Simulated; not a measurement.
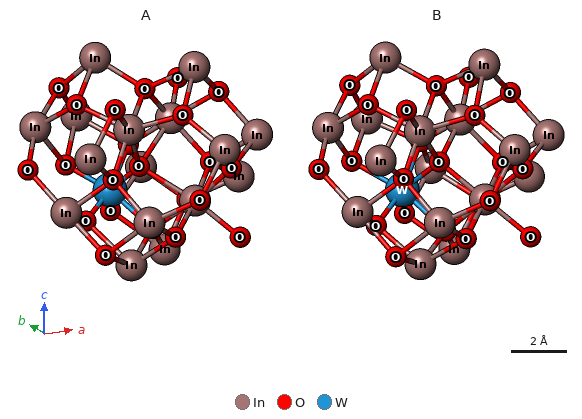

Two geometries of a defect cell of composition In31O48W (cell charge +1), drawn at one scale. One is the start of a relaxation, the other its converged end. A ball-and-stick model of the atoms within 5.0 Å of the atom that moves most (axes of the cell of the calculation (origin shifted)), seen slightly off an axis.

The calculation used an electronic-structure code, DFT, PBEsol, PAW, plane waves. Settings: plane-wave cutoff 420 eV; k-point mesh 1 × 1 × 1; mesh shifted by (0.25, 0.25, 0.25); no spin polarisation; atoms relaxed in a fixed cell; force threshold 0.03 eV/Å; at most 80 steps.

**Which one is relaxed?**

Structure A is the relaxed one. The atom that moves furthest is an O atom (0.40 Å along [−3 2 −2]). Largest moves by element: O 0.40 Å, In 0.12 Å, W 0.06 Å. The lattice vectors keep their values. Among the contacts that change: O–W 2.231 → 1.875 Å, O–W 2.204 → 1.870 Å, O–W 2.152 → 1.877 Å, In–O 2.185 → 2.458 Å. Bond angles that change, for instance: O–In–O 81.8° → 66.7°, O–In–O 80.1° → 67.2°, In–O–W 122.6° → 135.4°. The energy falls by 3.945 eV per cell of the calculation in 6 accepted moves (8 points after the start). The largest force component goes from 2.1 to 0.021 eV/Å. The line search rejected the trial steps at points 4, 7 of the run.

Limits of the set-up: the cell is charged, on a uniform background, and energies carry no finite-size correction.

The PBEsol relaxation behind this (80 atoms in its input) took 15 s (wall time) on one NVIDIA H100 GPU, with 4 threads of AMD EPYC 7R13. The command was `dft run in.yaml --threads 4 --pin off --max-ram 42750MiB --runs-dir r --events-out ev --progress --plain --backend cuda --devices 0, --max-vram 37GiB`. The host was shared, so the time is rough. The program was a development build.
